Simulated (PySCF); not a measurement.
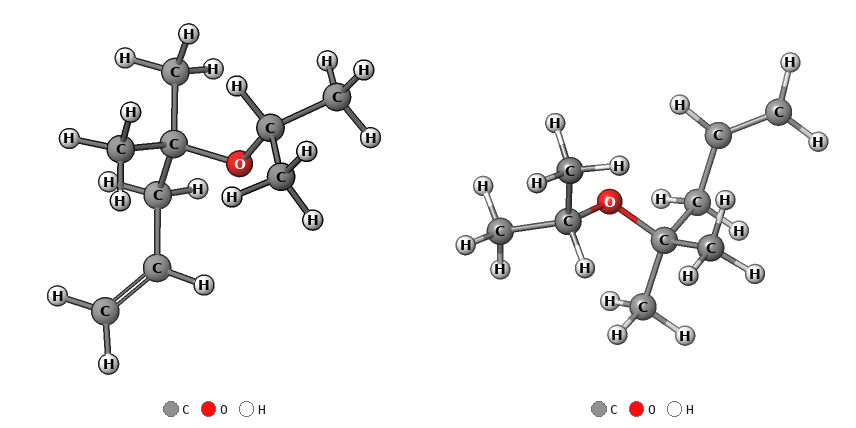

Both panels show the same species.

> Count the atoms of each element.

C₉H₁₈O, 28 atoms: 9 carbon, 18 hydrogen and 1 oxygen.

> How many bonds of each kind are drawn?

18 C–H, 7 C–C, 2 C–O.

The parts below concern this one geometry. Atoms keep their numbers from picture to picture. The geometry was computed by an optimisation with PBE0-D3(BJ)/def2-SVP. No frequency run is at hand to confirm it as a minimum.

**NMR shielding**

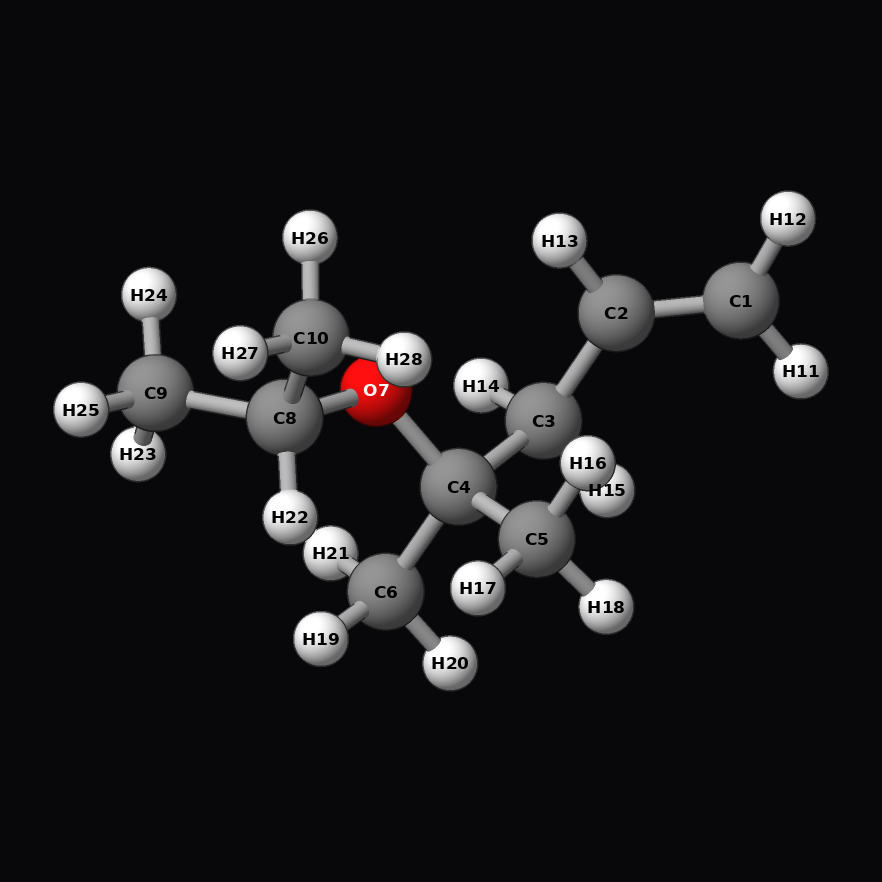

No frequency run is at hand to confirm it as a minimum. Method: GIAO PBE0/pcSseg-1 NMR shielding, non-relativistic, IEF-PCM dimethylsulfoxide (PySCF 2.14.0). Principal shieldings σ11 ≤ σ22 ≤ σ33, span Ω = σ33 − σ11, skew κ = 3(σiso − σ22)/Ω.

Give the shielding tensors of the O atoms.

```tsv
atom	σ11	σ22	σ33	σiso	Ω	κ
O7	209.8	243.5	262.3	238.5	52.4	−0.28
```

Shieldings and span in ppm.

**Electronic properties**

No frequency run is at hand to confirm it as a minimum. Method: PBE0/pcSseg-1 in dimethylsulfoxide (IEF-PCM) (PySCF 2.14.0).

What does the calculation give?

- dipole moment: 2.20 D
- HOMO energy (Kohn–Sham orbital): −7.18 eV
- LUMO energy (Kohn–Sham orbital): 0.39 eV
- HOMO–LUMO gap: 7.57 eV

**Charges**

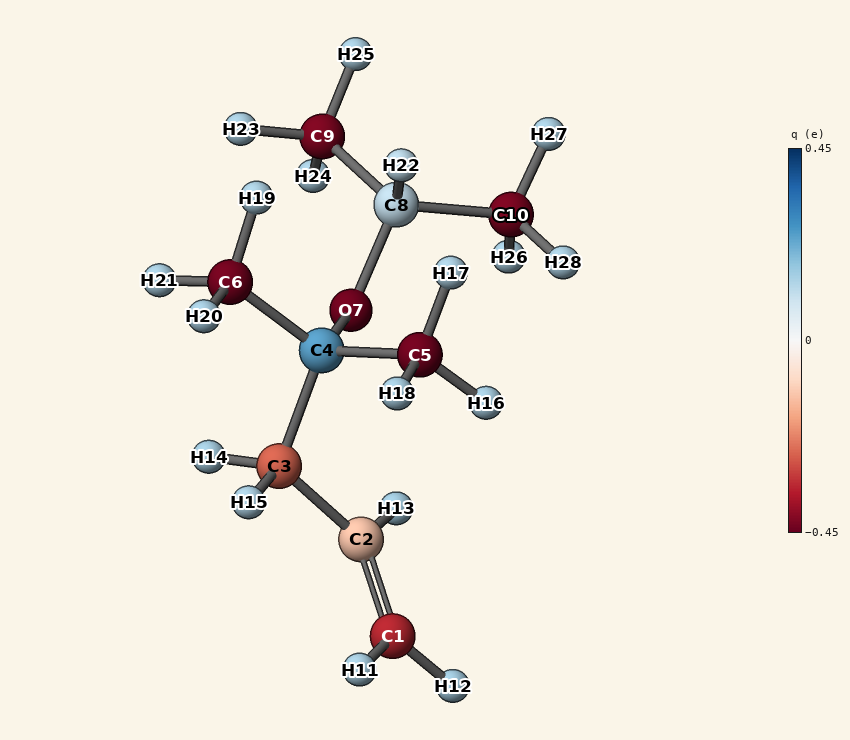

Atoms are coloured by their IAO charges. No frequency run is at hand to confirm it as a minimum. Properties computed with PBE0/pcSseg-1 in chloroform (IEF-PCM) (PySCF 2.14.0).

> Which atom carries the highest charge (most positive or least negative)?

C4 (0.24 e).

> And the lowest?

C5, C6, O7 (−0.43 e).

Give the IAO charges atom by atom.

```tsv
atom	value (e)
C1	−0.34
C2	−0.13
C3	−0.26
C4	0.24
C5	−0.43
C6	−0.43
O7	−0.43
C8	0.11
C9	−0.42
C10	−0.42
H11	0.14
H12	0.15
H13	0.15
H14	0.15
H15	0.13
H16	0.14
H17	0.13
H18	0.14
H19	0.14
H20	0.14
H21	0.14
H22	0.11
H23	0.14
H24	0.14
H25	0.14
H26	0.14
H27	0.14
H28	0.14
```

Wall time of the runs with 28 atoms in the input: PBE0/pcSseg-1 NMR shielding (2 runs), 3 to 3.2 min each; PBE0-D3(BJ)/def2-SVP geometry optimisation, 7.1 min. They ran on one thread (processor not recorded). Each time covers all that its run computed.
